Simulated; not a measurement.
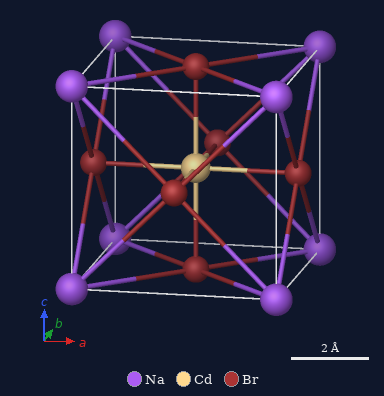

The crystal in a ball-and-stick representation, seen slightly off an axis. Atoms at the boundary of the conventional unit cell (the box) are drawn once for each face, edge or corner they touch.

NaCdBr₃, cubic perovskite, space group Pm-3m (No. 221), a = 5.464 Å, b = 5.464 Å, c = 5.464 Å, α = 90.00°, β = 90.00°, γ = 90.00°. Its origin is a structure type filled with these elements by a generator (whether the compound takes this form wasn't checked). Earlier steps of the study may have refined or changed the cell and positions. It went into a calculation with the program.

This one geometry was computed with an electronic-structure code (DFT, plane waves, PAW) at three levels of theory: HSE06, PBE and r2SCAN. It was relaxed beforehand with r2SCAN.

How does the band gap change with the level of theory?

PBE: a gap of 0.85 eV, indirect; r2SCAN: a gap of 1.51 eV, indirect; HSE06: a gap of 1.98 eV, indirect.

Collect the results in a table.

| level | cutoff (eV) | k-mesh of the run's cell | gap (eV) | pressure (GPa) |
| --- | --- | --- | --- | --- |
| HSE06 | 420 | 4×4×4 | 1.98 | 0.2 |
| PBE | 420 | 6×6×6 | 0.85 | 0.8 |
| r2SCAN | 500 | 6×6×6 | 1.51 | 0.0 |

Gaps are taken on the k-mesh, the band path or extra points of each run.

Wall times with 5 atoms in the input: PBE single point, 3.8 s; r2SCAN single point, 8.6 s; HSE06 single point, 92 s. They ran on 2 threads of Arm Neoverse V1. Launch command: `dft run input.yaml --threads 2 --pin off --max-ram 2211MiB --backend cpu --events-out ev --progress --plain --runs-dir out`. Each time covers all that its run computed. The hosts were shared, and the program was a development build.
